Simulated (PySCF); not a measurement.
**C4H7FO3S: a tour of settings**

Which settings matter for C4H7FO3S (`CO/C(F)=C/S(C)(=O)=O`), and how do bad ones show?

Programs: PySCF 2.14.0, with density-fitted response routines of our own. Each step states its level of theory. These are calculated values for one molecule, in the gas phase or a continuum, unless marked as measured. Atoms are numbered from 0 throughout.

### Step 1. Starting geometry

16 atoms, charge 0, multiplicity 1; geometry from: GFN2-xTB.

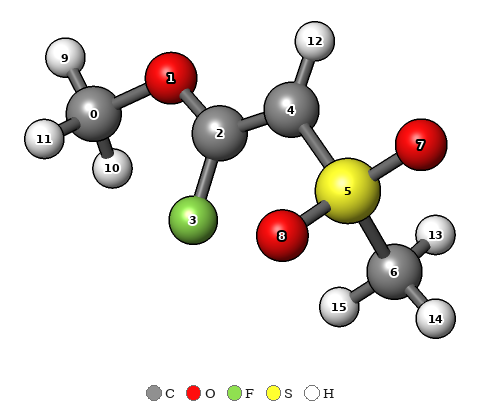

As it starts; carbon grey, oxygen red, fluorine green, sulfur yellow, hydrogen white, atoms numbered; sticks join atoms by distance.

### Step 2. Nuclear shieldings: PBE0/pcSseg-1

Job settings and geometry (Å):

```
{"job": {"kind": "nmr", "xc": "PBE0", "basis": "pcSseg-1"}, "charge": 0, "multiplicity": 1}
C     -2.982312    -0.684898    -0.099248
O     -1.988220     0.067424    -0.786269
C     -0.802000     0.210218    -0.213157
F     -0.647540    -0.478899     0.931073
C      0.208672     0.916695    -0.700572
S      1.734288     1.074909     0.221615
C      2.409104    -0.607550     0.260292
O      2.610957     1.900001    -0.558461
O      1.430137     1.487891     1.561060
H     -3.851597    -0.675947    -0.751916
H     -2.652415    -1.712783     0.068712
H     -3.229445    -0.221471     0.858469
H      0.125169     1.472849    -1.611981
H      2.484740    -0.958901    -0.760211
H      3.389957    -0.551068     0.715644
H      1.752907    -1.229524     0.853539
```

Level: GIAO PBE0/pcSseg-1 NMR shielding, non-relativistic, gas phase.

Run with:

```sh
$ OMP_NUM_THREADS=1 python probes_run.py task.json out
```

The driver reads the jobs from task.json and runs them one after another.

The log of the run:

```text
coarse grid: 14656 points
cycle   1  E = -879.1225507453  dE =  2.122e+00  |g| = 1.290e+00  |ddm| = 3.824e+00
cycle   2  E = -878.4204167616  dE =  7.021e-01  |g| = 2.339e+00  |ddm| = 3.486e+00
cycle   3  E = -879.4099489603  dE = -9.895e-01  |g| = 2.450e-01  |ddm| = 2.666e+00
cycle   4  E = -879.4212170489  dE = -1.127e-02  |g| = 1.036e-01  |ddm| = 2.967e-01
cycle   5  E = -879.4233598123  dE = -2.143e-03  |g| = 3.302e-02  |ddm| = 8.962e-02
cycle   6  E = -879.4236104017  dE = -2.506e-04  |g| = 8.006e-03  |ddm| = 3.347e-02
cycle   7  E = -879.4236221161  dE = -1.171e-05  |g| = 3.118e-03  |ddm| = 8.238e-03
cycle   8  E = -879.4236238534  dE = -1.737e-06  |g| = 7.587e-04  |ddm| = 2.733e-03
final grid: 139416 points
cycle   9  E = -879.5175417520  dE = -2.621e-05  |g| = 1.469e-02  |ddm| = 2.702e-02
cycle  10  E = -879.5174855377  dE =  5.621e-05  |g| = 2.272e-02  |ddm| = 2.811e-02
cycle  11  E = -879.5175812721  dE = -9.573e-05  |g| = 2.921e-03  |ddm| = 1.868e-02
cycle  12  E = -879.5175829976  dE = -1.725e-06  |g| = 3.308e-04  |ddm| = 2.423e-03
cycle  13  E = -879.5175830125  dE = -1.492e-08  |g| = 1.893e-04  |ddm| = 3.788e-04
cycle  14  E = -879.5175830199  dE = -7.429e-09  |g| = 4.807e-05  |ddm| = 1.728e-04
cycle  15  E = -879.5175830203  dE = -3.413e-10  |g| = 2.038e-05  |ddm| = 5.602e-05
converged SCF energy = -879.5175830203

GIAO shielding tensors (ppm)
atom      isotropic    diamagn.    paramagn.     s11        s22        s33       span
  0 C      131.109     244.142    -113.033    102.587    109.518    181.222     78.636
  1 O      222.130     397.234    -175.104    137.872    241.492    287.025    149.154
  2 C       14.231     256.002    -241.771    -70.890     49.817     63.766    134.657
  3 F      249.540     479.239    -229.699    165.486    262.255    320.879    155.393
  4 C       87.229     263.358    -176.129     33.619    108.637    119.430     85.812
  5 S      218.867    1050.347    -831.480     57.788    202.116    396.697    338.909
  6 C      136.303     256.483    -120.179    108.198    113.125    187.587     79.388
  7 O      111.503     395.884    -284.381     68.579     86.240    179.691    111.113
  8 O       95.828     401.619    -305.791     57.206     75.924    154.354     97.148
  9 H       27.717      27.077       0.640     23.910     25.701     33.539      9.630
 10 H       27.661      29.547      -1.886     23.846     25.887     33.249      9.404
 11 H       27.683      28.604      -0.921     23.868     25.610     33.570      9.702
 12 H       26.361      33.635      -7.275     23.516     26.078     29.488      5.972
 13 H       29.215      31.378      -2.163     26.942     27.309     33.393      6.452
 14 H       28.891      27.366       1.525     26.393     26.604     33.675      7.282
 15 H       28.727      33.154      -4.427     25.235     29.197     31.750      6.514
```

Run time: 28 s. Hardware: 1 thread, shared host.

Shifts follow as δ = σ(reference) − σ, with reference shieldings (ppm) from runs at the same level and on the same kind of geometry: ¹H TMS 31.72, ¹³C TMS 186.9, ¹⁹F CFCl3 170.9, ¹⁷O H2O 336.1, ³³S CS2 504. The references are single molecules in the gas phase, so shifts against H2O, NH3, PH3, H3PO4 or CFCl3 are not on the usual liquid scales and can be off by tens of ppm. Atoms listed in one row are averaged.

```
        atoms                                                  environment  σ (ppm)  δ (ppm)  δ scaled to CDCl3
           C2                                 alkene carbon bearing oxygen     14.2    172.7              166.6
           C4                β carbon of an enol-ether or enamine type C=C     87.2     99.7               91.0
           C0                                    methyl carbon bonded to O    131.1     55.8               52.6
           C6                                    methyl carbon bonded to S    136.3     50.6               43.1
          H12  hydrogen on a β carbon of an enol-ether or enamine type C=C    26.36     5.36               5.16
 H9, H10, H11                      hydrogen on a methyl carbon bonded to O    27.69     4.03               3.91
H13, H14, H15                      hydrogen on a methyl carbon bonded to S    28.94     2.77               2.72
       O7, O8                                                   S=O oxygen    103.7    232.4                  –
           O1                                                 ether oxygen    222.1    113.9                  –
           F3                                             vinylic fluorine    249.5    -78.6                  –
           S5                                               sulfone sulfur      219      285                  –
```

The scaled column applies a straight-line fit of computed shieldings to shifts measured in CDCl3, with any fitted terms for Cl, Br or S neighbours, and one for carbons that bear F (root-mean-square error 0.16 ppm for H, 1.9 ppm for C).

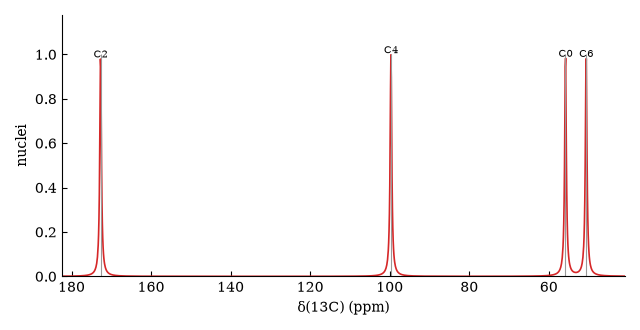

¹³C lines at the computed shifts, without couplings. Lines are broadened to a width of 0.49 ppm (Lorentzian).

Charges from the same density, by scheme (e):

```
 atoms  Mulliken    IAO  Hirshfeld  ESP fit
    C0     -0.04  -0.21      -0.03    -0.14
    O1     -0.45  -0.31      -0.09    -0.32
    C2      0.62   0.50       0.18     0.69
    F3     -0.27  -0.26      -0.04    -0.18
    C4     -0.45  -0.55      -0.15    -0.79
    S5      0.98   2.03       0.51     1.23
    C6     -0.37  -0.64      -0.13    -0.75
O7, O8     -0.53  -0.90      -0.33    -0.55
```

Hirshfeld charges:

C0 -0.03; O1 -0.09; C2 0.18; F3 -0.04; C4 -0.15; S5 0.51; C6 -0.13; O7 -0.33; O8 -0.33; H9 0.07; H10 0.05; H11 0.05; H12 0.06; H13 0.06; H14 0.07; H15 0.05

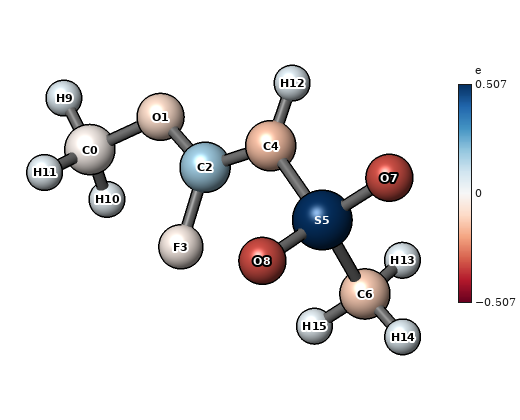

Hirshfeld charges, as colours on the atoms.

Mayer bond orders: C0–O1 0.85, O1–C2 1.10, C2–F3 0.97, C2–C4 1.63, C4–S5 0.90, S5–C6 0.90, S5–O7 1.73, S5–O8 1.77.

### Step 3. TDDFT and polarisability: PBE0/def2-SVPD

The job, as its differences from that of step 2:

```diff
@@ -1,2 +1,2 @@
-{"job": {"kind": "nmr", "xc": "PBE0", "basis": "pcSseg-1"}, "charge": 0, "multiplicity": 1}
+{"job": {"kind": "uv", "xc": "PBE0", "basis": "def2-SVPD", "nstates": 6, "ntriplets": 2}, "charge": 0, "multiplicity": 1}
 C     -2.982312    -0.684898    -0.099248
```

Method: TDDFT PBE0/def2-SVPD, vertical, gas phase, core orbitals frozen in the response.

The log of the run:

```text
coarse grid: 14656 points
cycle   1  E = -878.7317199277  dE =  2.044e+00  |g| = 1.217e+00  |ddm| = 6.184e+00
cycle   2  E = -878.0230798134  dE =  7.086e-01  |g| = 2.274e+00  |ddm| = 4.205e+00
cycle   3  E = -879.0051578641  dE = -9.821e-01  |g| = 2.364e-01  |ddm| = 3.124e+00
cycle   4  E = -879.0160022070  dE = -1.084e-02  |g| = 9.685e-02  |ddm| = 4.905e-01
cycle   5  E = -879.0179050677  dE = -1.903e-03  |g| = 3.074e-02  |ddm| = 1.582e-01
cycle   6  E = -879.0181336629  dE = -2.286e-04  |g| = 6.785e-03  |ddm| = 5.705e-02
cycle   7  E = -879.0181422738  dE = -8.611e-06  |g| = 2.838e-03  |ddm| = 1.259e-02
final grid: 139416 points
cycle   8  E = -879.1379299944  dE = -3.226e-05  |g| = 1.232e-02  |ddm| = 1.258e-01
cycle   9  E = -879.1378867145  dE =  4.328e-05  |g| = 1.919e-02  |ddm| = 3.839e-02
cycle  10  E = -879.1379611734  dE = -7.446e-05  |g| = 2.557e-03  |ddm| = 2.382e-02
cycle  11  E = -879.1379625028  dE = -1.329e-06  |g| = 3.097e-04  |ddm| = 3.486e-03
cycle  12  E = -879.1379625163  dE = -1.347e-08  |g| = 1.913e-04  |ddm| = 6.574e-04
cycle  13  E = -879.1379625236  dE = -7.299e-09  |g| = 4.536e-05  |ddm| = 2.537e-04
cycle  14  E = -879.1379625239  dE = -3.217e-10  |g| = 1.965e-05  |ddm| = 7.605e-05
converged SCF energy = -879.1379625239

Static polarisability (au): isotropic 82.993, principal 67.451 73.352 108.176

Singlet excitations
state   eV       nm        f      main configurations
  1   6.4722    191.6   0.16049   H->L 0.47, H-1->L 0.26, H->L+1 0.19
  2   6.5856    188.3   0.01279   H->L+1 0.53, H-1->L 0.44
  3   6.6102    187.6   0.20687   H->L 0.39, H-1->L 0.28, H->L+1 0.21
  4   6.9585    178.2   0.07715   H-2->L 0.87, H->L 0.08
  5   7.2430    171.2   0.01326   H->L+3 0.68, H->L+2 0.19
  6   7.4255    167.0   0.03395   H-3->L 0.92

Triplet excitations (Tamm-Dancoff, eV): 4.3056 6.2937
```

Run time: 56 s. Hardware: 1 thread, shared host.

The orbitals next to the gap, with their largest atomic shares:

```
orbital     eV                      atoms
 HOMO−3  -9.25  O7 43 %, O8 37 %, S5 11 %
 HOMO−2  -8.65   O7 43 %, O8 39 %, S5 7 %
 HOMO−1  -8.48  O8 29 %, O7 27 %, C6 15 %
   HOMO  -7.69  C4 36 %, O1 18 %, C2 17 %
   LUMO  -0.54  C2 33 %, C4 22 %, O1 11 %
 LUMO+1   0.07  C0 20 %, C2 14 %, S5 12 %
 LUMO+2   0.79  S5 19 %, C6 11 %, C0 10 %
```

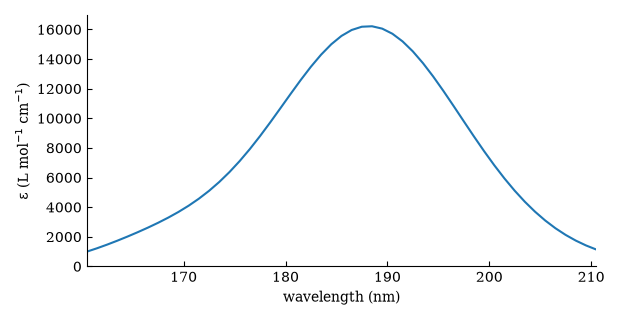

Absorption spectrum: each of the 6 states is a Gaussian band of 0.4 eV half-width at 1/e. Beyond the last state computed it falls off for lack of states.

Ground-state properties from the same run:

```
           property  computed
  dipole moment (D)      6.47
polarisability (Å³)     12.30
 HOMO–LUMO gap (eV)      7.15
      −ε(HOMO) (eV)      7.69
```

### Step 4. Spin-spin couplings: PBE0/cc-pVDZ

The job, as its differences from that of step 3:

```diff
@@ -1,2 +1,2 @@
-{"job": {"kind": "uv", "xc": "PBE0", "basis": "def2-SVPD", "nstates": 6, "ntriplets": 2}, "charge": 0, "multiplicity": 1}
+{"job": {"kind": "j", "xc": "PBE0", "basis": "cc-pVDZ", "scf": {"aux": "def2-qzvpp-jkfit"}}, "charge": 0, "multiplicity": 1}
 C     -2.982312    -0.684898    -0.099248
```

Level: PBE0/cc-pVDZ indirect spin-spin coupling, non-relativistic, gas phase.

The log of the run:

```text
final grid: 139416 points
cycle   1  E = -879.2795567370  dE =  2.194e+00  |g| = 1.285e+00  |ddm| = 7.430e+00
cycle   2  E = -878.5256904605  dE =  7.539e-01  |g| = 2.354e+00  |ddm| = 5.020e+00
cycle   3  E = -879.5806774265  dE = -1.055e+00  |g| = 2.492e-01  |ddm| = 3.404e+00
cycle   4  E = -879.5929538160  dE = -1.228e-02  |g| = 1.054e-01  |ddm| = 5.299e-01
cycle   5  E = -879.5952637272  dE = -2.310e-03  |g| = 3.446e-02  |ddm| = 1.845e-01
cycle   6  E = -879.5955500967  dE = -2.864e-04  |g| = 7.581e-03  |ddm| = 6.075e-02
cycle   7  E = -879.5955610032  dE = -1.091e-05  |g| = 3.081e-03  |ddm| = 1.384e-02
cycle   8  E = -879.5955627992  dE = -1.796e-06  |g| = 7.739e-04  |ddm| = 4.547e-03
cycle   9  E = -879.5955629082  dE = -1.090e-07  |g| = 3.300e-04  |ddm| = 1.520e-03
cycle  10  E = -879.5955629273  dE = -1.914e-08  |g| = 1.242e-04  |ddm| = 5.381e-04
cycle  11  E = -879.5955629304  dE = -3.129e-09  |g| = 2.261e-05  |ddm| = 1.842e-04
cycle  12  E = -879.5955629305  dE = -6.798e-11  |g| = 1.652e-05  |ddm| = 5.087e-05
converged SCF energy = -879.5955629305

Indirect spin-spin couplings (Hz)
  i      j    bonds     total        FC       PSO       DSO        SD
  0 C    3 F    3     13.964    14.277    -0.788     0.161     0.314
  0 C    9 H    1    138.883   138.211    -0.084     0.757         -
  0 C   10 H    1    142.689   141.942    -0.086     0.834         -
  0 C   11 H    1    143.256   142.522    -0.090     0.824         -
  0 C   12 H    4      0.246     0.356     0.212    -0.322         -
  1 O    3 F    2     21.951     3.234    18.644     0.039     0.034
  1 O    9 H    2    -12.201   -11.503    -0.720     0.022         -
  1 O   10 H    2     -1.468    -0.909    -0.644     0.085         -
  1 O   11 H    2     -1.497    -0.947    -0.634     0.084         -
  1 O   12 H    3     -0.030    -0.219     0.251    -0.062         -
  1 O   14 H    5     -0.281    -0.350    -0.088     0.158         -
  2 C    3 F    1   -253.463  -234.790   -20.562     1.350     0.540
  2 C    9 H    3      7.530     7.709     0.341    -0.520         -
  2 C   10 H    3      0.905     1.055    -0.164     0.014         -
  2 C   11 H    3      0.612     0.730    -0.149     0.031         -
  2 C   12 H    2      3.705     4.812    -1.056    -0.051         -
  2 C   13 H    4      0.263     0.193    -0.037     0.107         -
  2 C   14 H    4      0.435     0.577     0.135    -0.277         -
  3 F    4 C    2     28.993    38.243   -16.456     0.028     7.177
  3 F    5 S    3     -1.389    -0.656    -0.744     0.075    -0.066
  3 F    6 C    4      3.065     2.892     0.249     0.204    -0.280
  3 F    8 O    4     -4.048    -2.714    -1.407    -0.137     0.209
  3 F    9 H    4      2.298     2.999     1.019    -1.556    -0.164
  3 F   10 H    4      1.162     0.892    -0.755     1.107    -0.081
  3 F   11 H    4      0.855     0.566    -0.439     0.868    -0.141
  3 F   12 H    3     15.100    19.281    -2.752    -1.992     0.564
  3 F   14 H    5      0.559     0.853     0.385    -0.645    -0.034
  3 F   15 H    5      2.097     1.586    -2.081     2.246     0.346
  4 C    9 H    4     -0.325    -0.246     0.237    -0.317         -
  4 C   10 H    4      0.597     0.707     0.164    -0.274         -
  4 C   11 H    4      0.729     0.827     0.154    -0.252         -
  4 C   12 H    1    175.047   173.866    -0.106     1.286         -
  4 C   13 H    3     -0.846    -0.974    -0.098     0.226         -
  4 C   14 H    3      2.243     2.489     0.181    -0.428         -
  4 C   15 H    3     -1.062    -1.043    -0.099     0.080         -
  5 S   11 H    5     -0.155    -0.138     0.019    -0.036         -
  5 S   12 H    2      1.842     1.964    -0.139     0.018         -
  5 S   13 H    2     -1.949    -1.942    -0.054     0.047         -
  5 S   14 H    2     -2.677    -2.660    -0.058     0.041         -
  5 S   15 H    2     -1.952    -1.968    -0.036     0.052         -
  6 C   12 H    3      0.538     0.698     0.135    -0.295         -
  6 C   13 H    1    135.632   134.195     0.532     0.906         -
  6 C   14 H    1    138.417   137.022     0.508     0.887         -
  6 C   15 H    1    136.140   134.725     0.464     0.951         -
  7 O   12 H    3      0.119     0.086     0.109    -0.076         -
  7 O   13 H    3     -0.000     0.026    -0.055     0.028         -
  7 O   14 H    3      0.238     0.117     0.084     0.037         -
  7 O   15 H    3     -0.849    -1.387     0.169     0.369         -
  8 O   12 H    3     -0.068    -0.287    -0.055     0.275         -
  8 O   13 H    3     -0.533    -1.070     0.166     0.372         -
  8 O   14 H    3      0.288     0.166     0.055     0.068         -
  8 O   15 H    3      0.012     0.035    -0.005    -0.018         -
  9 H   10 H    2    -10.127    -9.558     1.945    -2.514         -
  9 H   11 H    2    -10.163    -9.585     1.957    -2.535         -
  9 H   13 H    7     -0.187    -0.003     0.397    -0.581         -
  9 H   14 H    7     -0.323    -0.014     0.583    -0.892         -
  9 H   15 H    7     -0.205     0.001     0.440    -0.647         -
 10 H   11 H    2     -9.012    -8.578     1.802    -2.236         -
 10 H   12 H    5     -0.746    -0.367     0.827    -1.206         -
 11 H   12 H    5     -0.756    -0.412     0.757    -1.101         -
 11 H   13 H    7     -0.213     0.031     0.479    -0.723         -
 11 H   14 H    7     -0.203     0.093     0.504    -0.800         -
 12 H   14 H    4     -0.200     0.586     0.980    -1.767         -
 12 H   15 H    4     -0.569     0.024     0.846    -1.439         -
 13 H   14 H    2    -11.198   -11.069     2.097    -2.226         -
 13 H   15 H    2     -9.492    -9.371     2.039    -2.160         -
 14 H   15 H    2    -11.111   -11.038     2.026    -2.098         -
```

Wall time 32 s (1 thread, shared host).

The basis is not made for couplings: without tight functions at the nuclei these values are rough.

A choice of the couplings up to four bonds, sorted by the number of bonds, with means over like pairs; isotopes 13C, 19F, 1H, 17O, 33S:

```
   pair  bonds  J (Hz)  Fermi contact (Hz)  dihedral (°)
  C2–F3      1  -253.5              -234.8             –
 C4–H12      1   175.0               173.9             –
  C0–H9      1   141.6               140.9             –
 C6–H13      1   136.7               135.3             –
  F3–C4      2    29.0                38.2             –
  O1–F3      2    22.0                 3.2             –
H13–H14      2   -10.6               -10.5             –
 H9–H10      2    -9.8                -9.2             –
  O1–H9      2    -5.1                -4.5             –
 C2–H12      2     3.7                 4.8             –
 S5–H13      2    -2.2                -2.2             –
 S5–H12      2     1.8                 2.0             –
 F3–H12      3    15.1                19.3           180
  C0–F3      3    14.0                14.3             5
  C2–H9      3     3.0                 3.2             –
  F3–S5      3    -1.4                -0.7            -5
  F3–C6      4     3.1                 2.9             –
  F3–O8      4    -2.0                -1.4             –
  F3–H9      4     1.4                 1.5             –
```

The spin-dipole term was solved for some atoms only; pairs without it lack that part.

The response was solved for the nuclei of F, H alone, so couplings that need other nuclei can be missing.

Quadrupole couplings from the field gradients of the same density:

```
atom  isotope  eQq/h (MHz)     η
  O1      17O        -10.7  0.64
  O7      17O       -8.312  0.04
  O8      17O       -8.173  0.08
  S5      33S        4.598  0.88
```

Shifts (PBE0/pcSseg-1, unscaled) and these couplings together give the proton spectrum at 300 MHz below.

¹H NMR δ 5.36 (d, J = 15.1 Hz, 1H), 4.03 (d, J = 1.4 Hz, 3H), 2.77 (s, 3H).

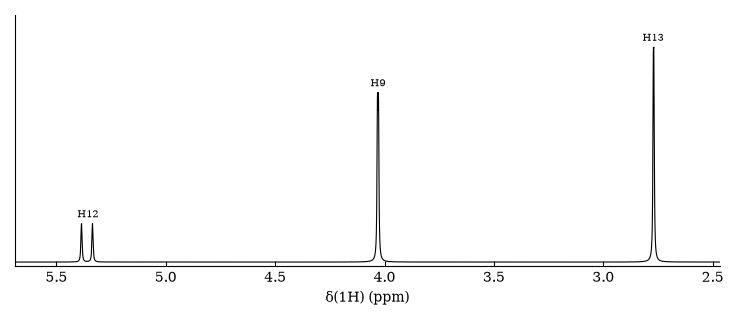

Simulated proton spectrum at 300 MHz, by exact diagonalisation of each spin system; lines 1.2 Hz wide, exchangeable protons uncoupled.

[end of part 1 of 2]
